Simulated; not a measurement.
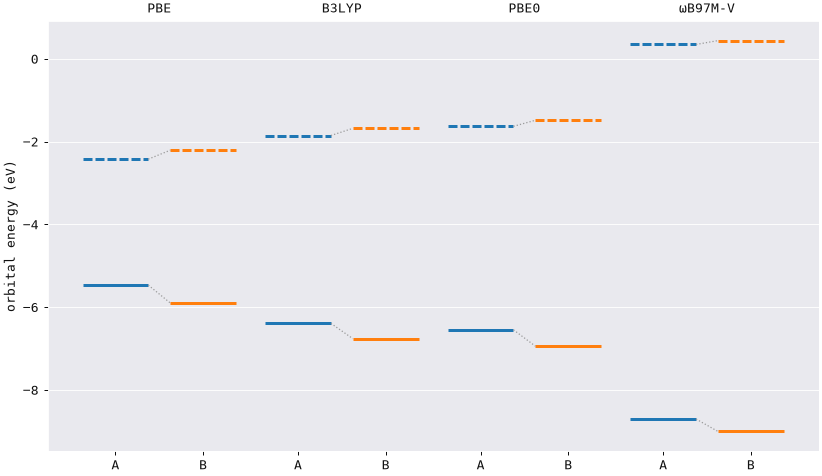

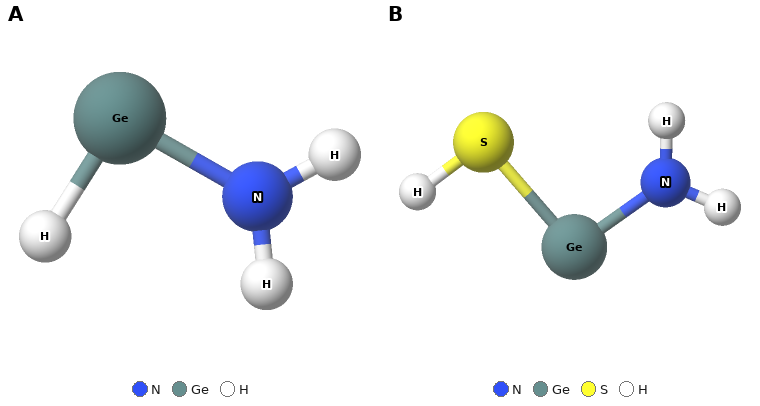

One change: A, GeNH₃ (SMILES [NH2][GeH]), becomes B, GeNH₃S (SMILES [NH2][Ge][SH]). H on Ge is replaced by SH. HOMO (solid) and LUMO (dashed) computed in def2-TZVPP at PBE0-D4/def2-TZVP geometries, both minima by their frequencies, gas phase. Empty levels above zero depend strongly on the basis.

What does the change do to HOMO and LUMO?

PBE: the HOMO falls by 0.43 eV, the LUMO rises by 0.22 eV, and the separation goes from 3.04 to 3.69 eV. B3LYP: the HOMO falls by 0.37 eV, the LUMO rises by 0.17 eV, and the separation goes from 4.54 to 5.08 eV. PBE0: the HOMO falls by 0.39 eV, the LUMO rises by 0.15 eV, and the separation goes from 4.92 to 5.46 eV. ωB97M-V: the HOMO falls by 0.30 eV, the LUMO rises by 0.09 eV, and the separation goes from 9.05 to 9.44 eV.

Do the functionals agree on the effect?

They agree on the direction for both levels; the HOMO shift lies between −0.43 and −0.30 eV and the LUMO shift between 0.09 and 0.22 eV, while the separations themselves differ by up to 6.0 eV between functionals.
